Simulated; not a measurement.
```yaml
atoms:
  - { symbol: C, position_ang: [-0.1293, -2.3226, 0.3327] }
  - { symbol: C, position_ang: [-0.9279, 1.0556, -0.7467] }
  - { symbol: C, position_ang: [0.0110, 0.2357, -1.2929] }
  - { symbol: Ge, position_ang: [-1.3205, -0.8106, 0.7789] }
  - { symbol: H, position_ang: [-0.3076, -2.7122, -0.6848] }
  - { symbol: H, position_ang: [-0.3596, -3.1187, 1.0605] }
  - { symbol: H, position_ang: [0.9404, -2.0645, 0.4166] }
  - { symbol: H, position_ang: [-0.6641, 1.8110, 0.0036] }
  - { symbol: H, position_ang: [-1.9408, 1.1253, -1.1623] }
  - { symbol: H, position_ang: [-0.2276, -0.4339, -2.1254] }
  - { symbol: H, position_ang: [1.0525, 0.2531, -0.9563] }
```

Geometry: B3LYP-D3(BJ)/def2-SVP.

All numbers below come from isolated molecule in a Gaussian basis; Kohn-Sham density functional theory, functional PBE0.

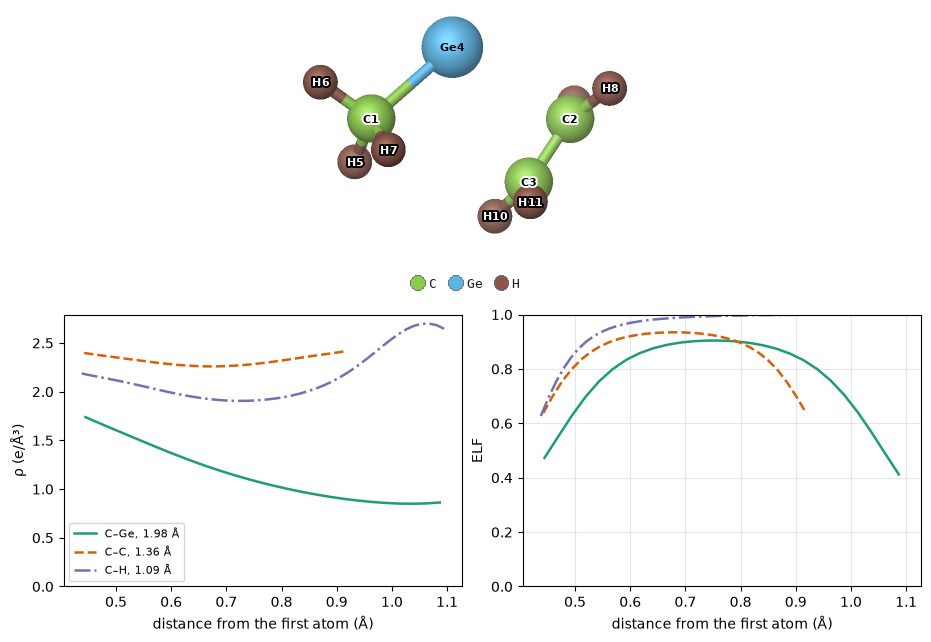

C$_{3}$H$_{7}$Ge (charge +1). Total electron density and ELF along straight lines between neighbouring atoms. The curves leave out the atomic cores. The structure is drawn too.

What can be read from the curves?

C–Ge (1.98 Å): ρ is about 0.86 e/Å³ halfway; the ELF peaks at about 0.90 in the valence shell of C, 0.7 Å from its nucleus, and is about 0.70 at the midpoint.
C–C (1.36 Å): ρ at the midpoint is about 2.3 e/Å³; the ELF peaks at about 0.95 between the atoms: a covalent bond.
C–H (1.09 Å): the density is about 2.1 e/Å³ at the midpoint; the ELF climbs to about 1 towards the hydrogen, as it does in any bond to H: a covalent bond by its length.

Time and hardware: the run behind this (11 atoms in its input) took 8.1 s on 2 threads of Arm Neoverse V1. Command: `dft run input.yaml --threads 2 --pin off --max-ram 4350MiB --events-out events.jsonl --progress --plain --runs-dir runs`. The host was shared, so the time is rough. The program was a development build.
